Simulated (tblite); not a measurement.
# IPEA1-xTB run of AgNH4O (SMILES [NH3+][Ag-][OH])

What is the vertical singlet–triplet gap of AgNH4O at IPEA1-xTB? 

The results are computed with tblite 0.8.0.

21 further runs of the same task are left out: 21 set aside as unsound or not needed.

## (1) The system as given

AgNH4O has 7 atoms, charge 0, and is taken as a singlet. As SMILES, `[NH3+][Ag-][OH]`. Geometry: a GFN2-xTB relaxation, a rough one for these elements and not checked as a minimum. This is one conformer, not always the lowest.

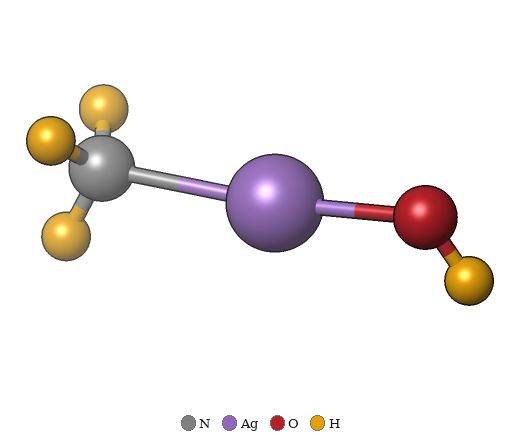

The structure, seen from a chosen angle (nitrogen grey, silver purple, oxygen red, hydrogen amber).

## (2) Energy and gradient at IPEA1-xTB

The input, input.xyz:

```xyz
7
start geometry
N     -1.271380     0.691750    -0.233610
Ag     0.730410    -0.328580     0.159020
O      2.557410    -1.029660     0.609530
H     -2.005650     0.031790    -0.462990
H     -1.205360     1.348360    -1.003070
H     -1.577940     1.212280     0.580220
H      2.772520    -1.925940     0.350890
```

The input, xtb_job.py:

```python
"""IPEA1-xTB energy and gradient"""
import json
import numpy as np
from tblite.interface import Calculator
from tblite.interface import symbols_to_numbers

symbols = list(map(str, np.loadtxt("input.xyz", skiprows=2, usecols=0, dtype=str, ndmin=1)))
numbers = np.array(symbols_to_numbers(symbols))
positions = np.loadtxt("input.xyz", skiprows=2, usecols=(1, 2, 3), ndmin=2) / 0.52917721

tb = Calculator("IPEA1-xTB", numbers, positions, charge=0, uhf=0)
tb.set("verbosity", 0)
tb.set("accuracy", 0.1)
tb.add("spin-polarization", 1.0)
result = tb.singlepoint()

print(f"Total energy: {result.get('energy') * 27.211386:.8f} eV")
eps = np.atleast_2d(result.get("orbital-energies")) * 27.211386
occ = np.atleast_2d(result.get("orbital-occupations"))
filled = occ.sum(axis=0) if eps.shape[0] == 1 else occ[0]
homo = np.nonzero(filled > 0.5)[0].max()
print("  MO   occupation   energy/eV")
for i in range(max(0, homo - 4), min(eps.shape[1], homo + 5)):
    print(f"{i + 1:4d} {filled[i]:10.4f} {eps[0, i]:12.4f}")
mu = result.get("dipole") * 2.541746
print(f"Dipole moment: {np.linalg.norm(mu):.4f} D, components " + " ".join(f"{c:.4f}" for c in mu))
q = result.get("charges")
g = result.get("gradient")
print("atom     charge      dE/dx        dE/dy        dE/dz   (Eh/bohr)")
for i, s in enumerate(symbols):
    print(f"{s:<2}{i + 1:<3} {q[i]:9.4f} {g[i, 0]:12.7f} {g[i, 1]:12.7f} {g[i, 2]:12.7f}")
print(f"gradient norm {np.linalg.norm(g):.6f} Eh/bohr")
out = {k: np.asarray(result.get(k)).tolist() for k in ("energy", "gradient", "charges", "dipole", "orbital-energies", "orbital-occupations")}
out.update(symbols=symbols, positions=(positions * 0.529177210903).tolist())
json.dump(out, open("results.json", "w"))
```

Command:

```
$ python xtb_job.py
```

Standard output:

```text
Total energy: -399.96752938 eV
  MO   occupation   energy/eV
   9     1.0000     -11.5044
  10     1.0000     -11.5035
  11     1.0000     -11.1428
  12     1.0000     -10.3024
  13     1.0000      -9.6708
  14     0.0000      -7.4554
  15     0.0000      -4.8547
  16     0.0000      -4.5398
  17     0.0000      -4.3938
Dipole moment: 7.6123 D, components -7.0361 2.1697 -1.9324
atom     charge      dE/dx        dE/dy        dE/dz   (Eh/bohr)
N 1     -0.3233   -0.0233295    0.0108235   -0.0046372
Ag2      0.1593    0.0140304   -0.0073195    0.0025149
O 3     -0.4713    0.0118835   -0.0036158    0.0033169
H 4      0.1572    0.0001569    0.0041690    0.0003885
H 5      0.1578   -0.0024468   -0.0013589    0.0026121
H 6      0.1584   -0.0008358   -0.0009711   -0.0037593
H 7      0.1619    0.0005413   -0.0017272   -0.0004358
gradient norm 0.034006 Eh/bohr
```

Wall time 0.19 s (1 thread of Intel Xeon at 2.70GHz, shared host).

## (3) The triplet, same level

The input, geom.xyz:

```xyz
7
start geometry
N     -1.271380     0.691750    -0.233610
Ag     0.730410    -0.328580     0.159020
O      2.557410    -1.029660     0.609530
H     -2.005650     0.031790    -0.462990
H     -1.205360     1.348360    -1.003070
H     -1.577940     1.212280     0.580220
H      2.772520    -1.925940     0.350890
```

The input, calc.py:

```python
# IPEA1-xTB energy and gradient
import json
import numpy as np
from tblite.interface import Calculator
from tblite.interface import symbols_to_numbers

symbols = list(map(str, np.loadtxt("geom.xyz", skiprows=2, usecols=0, dtype=str, ndmin=1)))
numbers = np.array(symbols_to_numbers(symbols))
positions = np.loadtxt("geom.xyz", skiprows=2, usecols=(1, 2, 3), ndmin=2) / 0.529177210903

xtb = Calculator("IPEA1-xTB", numbers, positions, charge=0, uhf=2)
xtb.set("accuracy", 0.1)
xtb.add("spin-polarization", 1.0)
result = xtb.singlepoint()

print(f"Energy: {result.get('energy') * 2625.4996:.8f} kJ/mol")
eps = np.atleast_2d(result.get("orbital-energies")) * 27.211386
occ = np.atleast_2d(result.get("orbital-occupations"))
filled = occ.sum(axis=0) if eps.shape[0] == 1 else occ[0]
homo = np.nonzero(filled > 0.5)[0].max()
print("  MO   occupation   energy/eV")
for i in range(max(0, homo - 4), min(eps.shape[1], homo + 5)):
    print(f"{i + 1:4d} {filled[i]:10.4f} {eps[0, i]:12.4f}")
mu = result.get("dipole") * 2.541746
print(f"|mu|: {np.linalg.norm(mu):.4f} D, components " + " ".join(f"{c:.4f}" for c in mu))
q = result.get("charges")
g = result.get("gradient")
print("atom     charge      dE/dx        dE/dy        dE/dz   (Eh/bohr)")
for i, s in enumerate(symbols):
    print(f"{s:<2}{i + 1:<3} {q[i]:9.4f} {g[i, 0]:12.7f} {g[i, 1]:12.7f} {g[i, 2]:12.7f}")
print(f"gradient norm {np.linalg.norm(g):.6f} Eh/bohr")
out = {k: np.asarray(result.get(k)).tolist() for k in ("energy", "gradient", "charges", "dipole", "orbital-energies", "orbital-occupations")}
out.update(symbols=symbols, positions=(positions * 0.529177210903).tolist())
json.dump(out, open("results.json", "w"))
```

Command:

```
$ python calc.py
```

Standard output:

```text
------------------------------------------------------------
  cycle        total energy    energy error   density error
------------------------------------------------------------
      1     -13.21167360495  -1.3316983E+01   5.1383824E-01
      2     -12.56970303724   6.4197057E-01   7.0480782E-01
      3     -13.79189462532  -1.2221916E+00   2.9356860E-01
      4     -14.45441598092  -6.6252136E-01   2.0998732E-01
      5     -14.52066987010  -6.6253889E-02   1.6426798E-01
      6     -14.22298683100   2.9768304E-01   1.7027582E-01
      7     -14.54974417883  -3.2675735E-01   5.9446338E-02
      8     -14.55735994813  -7.6157693E-03   4.3142513E-02
      9     -14.56716269692  -9.8027488E-03   2.5060332E-02
     10     -14.56478623292   2.3764640E-03   3.0096057E-02
     11     -14.56261391076   2.1723222E-03   3.5528361E-02
     12     -14.56730712769  -4.6932169E-03   2.0729974E-02
     13     -14.57053209012  -3.2249624E-03   5.8571996E-03
     14     -14.57058982669  -5.7736572E-05   4.0712144E-03
     15     -14.57061610316  -2.6276471E-05   2.8383796E-03
     16     -14.57061451908   1.5840863E-06   2.8279437E-03
     17     -14.57063350768  -1.8988601E-05   1.2859790E-03
     18     -14.57063601838  -2.5107023E-06   7.1330173E-04
     19     -14.57063691154  -8.9315925E-07   1.0109297E-04
     20     -14.57063689571   1.5834699E-08   6.5005281E-05
     21     -14.57063691447  -1.8768636E-08   2.7125580E-05
     22     -14.57063691754  -3.0654732E-09   1.0616248E-05
     23     -14.57063691793  -3.9125325E-10   4.2104636E-06
     24     -14.57063691800  -6.7023720E-11   5.7895535E-07
------------------------------------------------------------

 total:                                   0.009 sec
Energy: -38255.20139995 kJ/mol
  MO   occupation   energy/eV
  10     1.0000     -13.2919
  11     1.0000     -12.8211
  12     1.0000     -11.9484
  13     1.0000     -11.4490
  14     0.9988      -6.8163
  15     0.0012      -6.4706
  16     0.0000      -6.2725
  17     0.0000      -6.1696
  18     0.0000      -3.7035
|mu|: 1.4197 D, components -1.1497 0.8246 -0.1175
atom     charge      dE/dx        dE/dy        dE/dz   (Eh/bohr)
N 1     -0.3449   -0.0158954   -0.0012914   -0.0065699
Ag2      0.3947    0.0171247    0.0113208    0.0111379
O 3     -0.4121    0.0051877   -0.0117426   -0.0025452
H 4      0.0557   -0.0050118    0.0041576   -0.0006284
H 5      0.0724   -0.0032619   -0.0000061    0.0022918
H 6      0.0797   -0.0004844   -0.0008261   -0.0040167
H 7      0.1545    0.0023412   -0.0016123    0.0003305
gradient norm 0.033139 Eh/bohr
```

It took 0.18 s on 1 thread of Intel Xeon at 2.70GHz, shared host.

## (4) Results

Level: IPEA1-xTB.

| quantity | value |
| --- | --- |
| singlet: total energy | -14.69854 Eh |
| singlet: dipole moment | 7.61 D |
| singlet: HOMO energy | -9.67 eV |
| singlet: LUMO energy | -7.46 eV |
| singlet: HOMO–LUMO gap | 2.22 eV |
| singlet: largest force on an atom | 1.344 eV/Å |
| triplet: total energy | -14.57064 Eh |
| triplet: dipole moment | 1.42 D |
| triplet: HOMO energy (as the program lists it) | -6.82 eV |
| triplet: LUMO energy (as the program lists it) | -6.47 eV |
| triplet: largest force on an atom | 1.201 eV/Å |
| vertical energy of the triplet above the singlet | 3.480 eV |

What this shows: At this shape the triplet lies 3.48 eV (336 kJ/mol) above the singlet. The largest force (singlet) is 1.34 eV/Å: the shape isn't a stationary point for this species at this level.
